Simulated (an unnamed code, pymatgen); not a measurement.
## What cell gives these lines?

The list is the powder pattern of one crystalline phase, taken with neutrons of λ = 1.494 Å. Its formula is RbGeF3. Its calculated density is 4.12 g/cm³.

Calculated pattern (pymatgen): kinematic powder neutron diffraction, constant wavelength, bound coherent scattering lengths of natural elements, Lorentz factor 1/(sin² θ cos θ), nuclear scattering alone, no thermal factor. Listed are all lines between 0° and 80°.

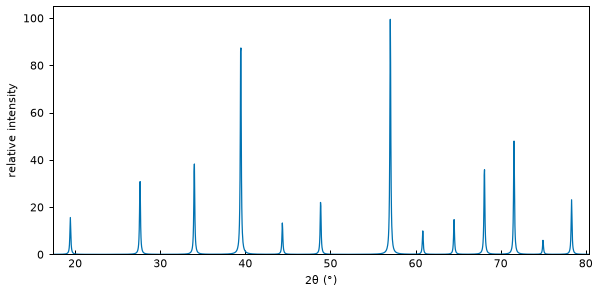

```
2θ (°)      I
19.435   15.6
27.620   32.2
33.998   39.6
39.459   93.3
44.349   13.3
48.843   22.9
57.033  100.0
60.845    9.9
64.520   14.8
68.086   37.4
71.564   48.1
74.974    6.0
78.330   23.1
```

**Task.** Index the lines, give the cell and say what the absences tell of the space group.

Take 1/d² = (2 sin θ/λ)² for each line. The values are whole multiples N of one number, 0.051057 Å⁻², so the metric is cubic with N = h² + k² + l².

| 2θ (°) | 1/d² (Å⁻²) | N | hkl | a = d√N (Å) |
| --- | --- | --- | --- | --- |
| 19.435 | 0.05106 | 1 | 100 | 4.4256 |
| 27.620 | 0.10211 | 2 | 110 | 4.4257 |
| 33.998 | 0.15317 | 3 | 111 | 4.4256 |
| 39.459 | 0.20423 | 4 | 200 | 4.4256 |
| 44.349 | 0.25529 | 5 | 210 | 4.4256 |
| 48.843 | 0.30634 | 6 | 211 | 4.4257 |
| 57.033 | 0.40846 | 8 | 220 | 4.4256 |
| 60.845 | 0.45951 | 9 | 221, 300 | 4.4256 |
| 64.520 | 0.51057 | 10 | 310 | 4.4256 |
| 68.086 | 0.56163 | 11 | 311 | 4.4256 |
| 71.564 | 0.61267 | 12 | 222 | 4.4256 |
| 74.974 | 0.66374 | 13 | 320 | 4.4256 |
| 78.330 | 0.71480 | 14 | 321 | 4.4256 |

Cell: a = 4.4256 Å; volume 86.7 Å³.

In the true structure no condition holds for general hkl: the lattice is primitive. The space group sets no further condition on zones or rows. Absences alone leave P23, Pm-3, P432, P-43m and Pm-3m; intensities must choose among them.

Z = ρV/(1.6605 M) = 4.12 × 86.7/(1.6605 × 215.10) = 1.00, so Z = 1.

The structure behind the pattern is RbGeF3 in Pm-3m (no. 221):

```
site  atom    x    y    z
  1a    Rb    0    0    0
  1b    Ge  1/2  1/2  1/2
  3c     F  1/2  1/2    0
```

The structure is made up (other elements in a known structure type) and was relaxed with DFT (r2SCAN) in that symmetry; it need not be stable.

Wall times of the underlying runs (RbGeF3), all on 4 threads of Intel Xeon Platinum 8375C at 2.90GHz (Ice Lake), shared host:

| program | run | level | atoms | k-mesh | cutoff | wall time |
| --- | --- | --- | --- | --- | --- | --- |
| pymatgen | neutron powder pattern | – | – | – | – | 2 s |
| unnamed code | cell relaxation | r2SCAN | 5 | 6×6×6 | 500 eV | 9.5 s |

[Logs are printed without paths, hosts, clocks, repeated set-up lines and the standing remarks that a program may print on its own settings, such as how far it seeks lower states.]

[A formula made up here can match a known compound.]
